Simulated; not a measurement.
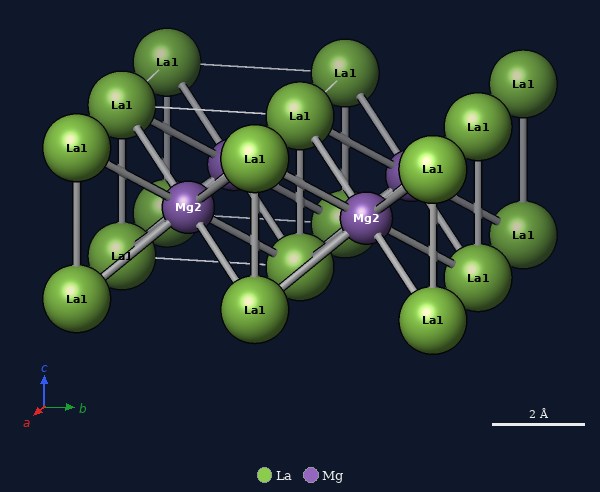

Fig. 1: The structure as given in the input (ball-and-stick view of the cell of the calculation, repeated 2 × 2 × 1, seen slightly off an axis; atoms are numbered from 1 in the order of the input). Near neighbours in the crystal (not all of them lie inside the picture): La has 2 La at 3.40 Å and 8 Mg at 3.31 Å; Mg has 8 La at 3.31 Å and 2 Mg at 3.40 Å.

## Single-point calculation, with input and output: LaMg

System: LaMg (2 atoms in the cell).
Method: DFT PBE, scalar-relativistic, plane waves, PAW, no spin polarisation.

The structure was built on a prototype by a generator; it need not be a known phase. Figures and captions count atoms from 1; the log counts them from 0 in places.

## Input file
```yaml
crystal:
  lattice:
    - [4.0153707698, 0.0, 0.0]
    - [0.0, 4.0153707698, 0.0]
    - [0.0, 0.0, 3.3982082825]
  atoms:
    - { symbol: La, position: [0.0, 0.0, 0.0] }
    - { symbol: Mg, position: [0.5, 0.5, 0.5] }
basis:
  ecutwfc: 420
kpoints:
  mp_grid: { grid: [12, 12, 12] }
hamiltonian:
  xc: pbe
scf:
  occupations: { method: gaussian, width: 0.15 }
output:
  forces: true
  stress: true
  eigenvalues: true
  write_density: true
  write_potential: true
  elf: true
  volumetric_format: npy
```

Launched with:
```bash
dft run input.yaml --threads 2 --pin off --max-ram 5120MiB --backend cpu --events-out ev --progress --plain --runs-dir out
```

## The program's output
```
Engine: dft, x86_64-unknown-linux-gnu
Pseudopotentials: kind: paw
Pseudopotential: La, paw, valence charge 11, recommended cutoff 420 eV (normal), La.paw
Pseudopotential: Mg, paw, valence charge 10, recommended cutoff 420 eV (normal), Mg.paw
Functional definition: PBE
  parameter kappa = 0.804
  parameter beta = 0.06672455060314922
  exchange = pbe_x(kappa = kappa, mu = beta*pi^2/3)
  correlation = pbe_c(beta = beta)
Crystal: 2 atoms, lattice volume = 54.790 Å³
Basis set: ecut = 420 eV, 1075 PW (Γ), exchange–correlation on 54×54×48 points (8 copies of the dense FFT grid, shifted against one another)
Bands: 15, of which v1, the nominal top of the filled ones, is band 11 counted from 1 (10 counted from 0)
Symmetry: 16 space group operations
Space group: P4/mmm (ITA 123), of the structure as read, at distance tolerance 3.8e-5 Å
k-points: 196 of 1728
Non-local potential: La, projectors of the file, l = 0: 3, l = 1: 2, l = 2: 2, l = 3: 3
Non-local potential: Mg, projectors of the file, l = 0: 3, l = 1: 2, l = 2: 1
PAW form: soft (Blöchl's): semilocal exchange-correlation on the pseudo side does not see the compensation charge
PAW one-centre angular grid: La, 590 points (default); XC on 64 Gauss nodes
PAW one-centre angular grid: Mg, 110 points (default); XC on 64 Gauss nodes
Initial density: superposition of atomic densities (neutral atoms: chi_scale 0, normalization atom), corrected by the library's trained network
Initial wavefunctions: pseudopotential atomic-orbital guess
Functional: x = pbe(κ = 0.804, μ = 0.2195149727645171), c = pbe(β = 0.06672455060314922)
SCF iter   1: F=—  HF=-8173.972296 eV  |F-HF|=—  |Δ(HF+E_count)|=         —  Δρ=2.56e-3  dr2=5.35e-3  ethr=1.77e-3  ⟨swp⟩=4.0  Hψ=12479  notcnv=0
preconditioner: auto → Kerker (q_TF=auto, 2.325 Å⁻¹)  [metal: Δε(μ)=0.005 eV  Ē_g=3.048 eV  σ=0.150 eV  W_gap=0.02  n_scr=10 (ndim 8)  ℏωp=11.2 eV  f_vac=0.000  D(μ)=1.62/eV (n_scr^D=10)]
SCF iter   2: F=—  HF=-8173.971866 eV  |F-HF|=—  |Δ(HF+E_count)|=   4.30e-4  Δρ=1.48e-3  dr2=1.94e-3  ethr=2.55e-5  ⟨swp⟩=2.0  Hψ=5761  notcnv=0
SCF iter   3: F=—  HF=-8173.971656 eV  |F-HF|=—  |Δ(HF+E_count)|=   2.10e-4  Δρ=1.99e-4  dr2=3.65e-5  ethr=9.22e-6  ⟨swp⟩=2.1  Hψ=3532  notcnv=0
SCF iter   4: F=—  HF=-8173.971625 eV  |F-HF|=—  |Δ(HF+E_count)|=   3.07e-5  Δρ=5.84e-5  dr2=1.63e-6  ethr=1.74e-7  ⟨swp⟩=2.0  Hψ=4113  notcnv=0
SCF iter   5: F=—  HF=-8173.971625 eV  |F-HF|=—  |Δ(HF+E_count)|=   1.05e-7  Δρ=1.59e-5  dr2=1.21e-7  ethr=7.76e-9  ⟨swp⟩=2.2  Hψ=4259  notcnv=0
SCF iter   6: F=-8173.971625 eV  HF=-8173.971625 eV  |F-HF|=2.30e-9  |Δ(HF+E_count)|=   1.22e-8  Δρ=3.96e-6  dr2=7.76e-9  ethr=4.76e-10  ⟨swp⟩=10.0  Hψ=20203  notcnv=0
SCF 1 converged in 6 iterations: F = -8173.971625 eV  dr2 = 7.76e-9
  greatest PAW one-centre occupation: 1.000 electrons in one spin orbital (limit 2), on the Mg atom at site 1 (counted from 0), in its partial waves of l = 0
```

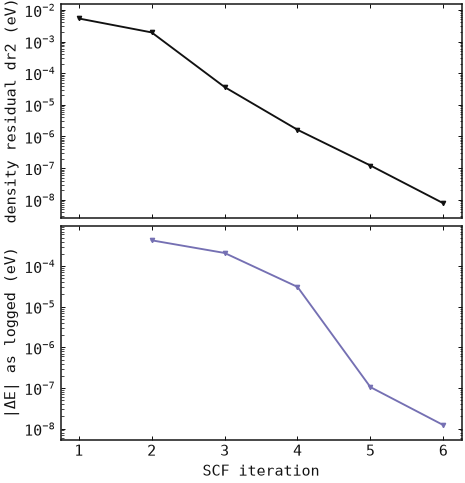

Fig. 2: Convergence of the self-consistent field: density residual dr2 and size of the energy change against the SCF iteration. The residual falls at every step.

```
SCF converged after 6 iterations
Free energy (F): -8173.971625 eV
Harris-Foulkes:  -8173.971625 eV  (|F-HF|=2.30e-9)
Internal energy: -8173.953112 eV  (E = F + TS)
E sigma→0 (E₀):  -8173.962368 eV
Entropy (-TS):   -0.018513 eV (-9.256 meV/atom)
Fermi energy:    9.865715 eV
--- Per-component energies (eV) ---
  E_band       = -367.459039
  E_kinetic    = 270.120206
  E_local      = -1920.395866  (includes V_loc(G=0)·N_el)
  E_nonlocal   = 190.552550
  E_hartree    = 684.151791
  E_xc         = -168.973922
  E_vxc        = -185.873795  (∫ρ·V_xc dr)
  E_paw        = -5707.949168  (= ΣΔE_a)
  E_vpaw       = -90.164546  (= ΣTr[D̂ρ^β])
  E_aug_tail   = -0.000005  (compensation charges beyond the density's cutoff)
  E_ewald      = -1521.458698
  E_smearing   = -0.018513  (= −TS)
  E_closure    = -0.000000  (closes the sum)
  Σ components = -8173.971625   (vs F -8173.971625, Δ=0.00e0)
--- Forces (eV/Å), atoms counted from 1 ---
  atom   1  La    -0.00000000     0.00000000     0.00000000
  atom   2  Mg     0.00000000    -0.00000000     0.00000000
  max |Σ_I F_I| component: 4.34e-29 eV/Å
--- Stress (GPa, compression-positive) ---
        4.463832       0.000000       0.000000
        0.000000       4.463832       0.000000
        0.000000       0.000000       7.347892
  P = ⅓ Tr σ = 5.4252 GPa (54.252 kbar)
--- Band table (eV; the first three rows and the last of 196) ---
  k-point 0: bands = ["-65.5012", "-32.2607", "-32.2607", "-32.2462", "-22.7998", "-6.3341", "-6.3341", "-5.7542", "4.8797", "8.9996", "9.1378", "11.6132", "11.6132", "11.7562", "11.7562"]
  k-point 1: bands = ["-65.5012", "-32.2607", "-32.2607", "-32.2468", "-22.7872", "-6.3208", "-6.3208", "-5.8829", "5.0065", "9.0644", "9.3527", "11.5837", "11.5837", "11.7645", "11.7645"]
  k-point 2: bands = ["-65.5011", "-32.2605", "-32.2605", "-32.2484", "-22.7525", "-6.2840", "-6.2840", "-6.2177", "5.3562", "9.2549", "9.9045", "11.4707", "11.4707", "11.7885", "11.7885"]
  k-point 195: bands = ["-65.5008", "-32.2609", "-32.2609", "-32.2545", "-22.5485", "-7.2561", "-6.4865", "-6.4865", "7.9658", "7.9658", "8.4176", "10.3459", "11.7737", "11.9191", "11.9191"]
```

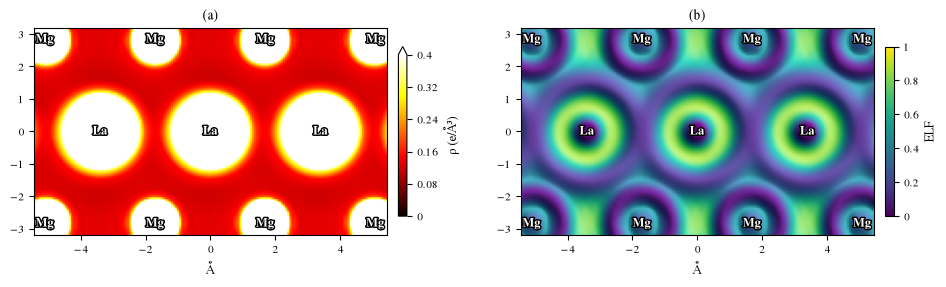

Fig. 3: (a) valence electron density; (b) ELF on the (11̄0) plane of the conventional cell. The section cuts through La and Mg sites. La–Mg (3.31 Å): the density is about 0.12 e/Å³ at the midpoint; the ELF is about 0.15 at the midpoint (no localised pair between them). Mg–Mg (3.40 Å): ρ is about 0.12 e/Å³ halfway; the ELF peaks at about 0.80 between the atoms, which marks localised, shared-pair bonding. La–La (3.40 Å): the density is about 0.14 e/Å³ at the midpoint; the ELF is about 0.10 at the midpoint (no shared electron pair). Away from the nuclei the density in this plane falls to 0.1 e/Å³ at its lowest. The strong features right at La lie inside the PAW spheres (semicore, d or f shells) and say nothing about bonding. In a PAW calculation such maps are meaningful between the atoms, not at the nuclei.

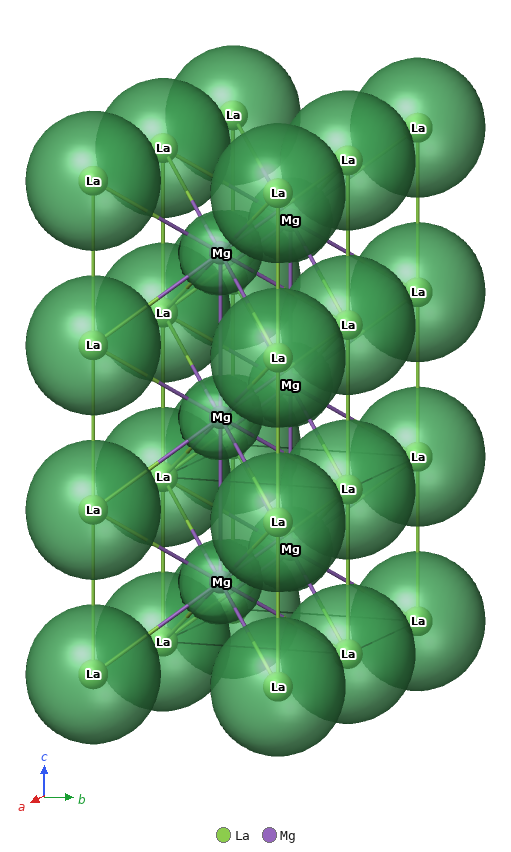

Fig. 4: Isosurface of the valence electron density at 0.2 e/Å³ (green), seen slightly off an axis. Sticks mark near contacts. The outline is the cell set on symmetry axes. At this value the density breaks into separate islands; it holds about 75 % of the electrons treated as valence (semicore included). It is pinched off along the La–Mg (3.31 Å), Mg–Mg (3.40 Å) and La–La (3.40 Å) contacts. On the grid the lowest density along these lines, outside the cores, is 0.11 e/Å³ (La–Mg, 3.31 Å), 0.12 e/Å³ (Mg–Mg, 3.40 Å) and 0.14 e/Å³ (La–La, 3.40 Å).

## Summary

- outcome: converged
- space group (tolerance 0.01 Å): P4/mmm (123)
- electrons treated: 21
- free energy: −8173.9716 eV
- Fermi energy: 9.866 eV
- gap on the k-point mesh: none (metallic)
- pressure: 5.43 GPa
- largest force (length of the vector): under 0.001 eV/Å
- hardware: 2 threads of Intel Xeon @ 2.50GHz (Skylake/Cascade Lake), 64 GiB of memory available, shared host
- wall time: 5.4 s (CPU time 10 s)
- peak memory: 0.5 GiB

## Notes

The cell is under a pressure of 5.4 GPa at this level, so it is not at its equilibrium volume.
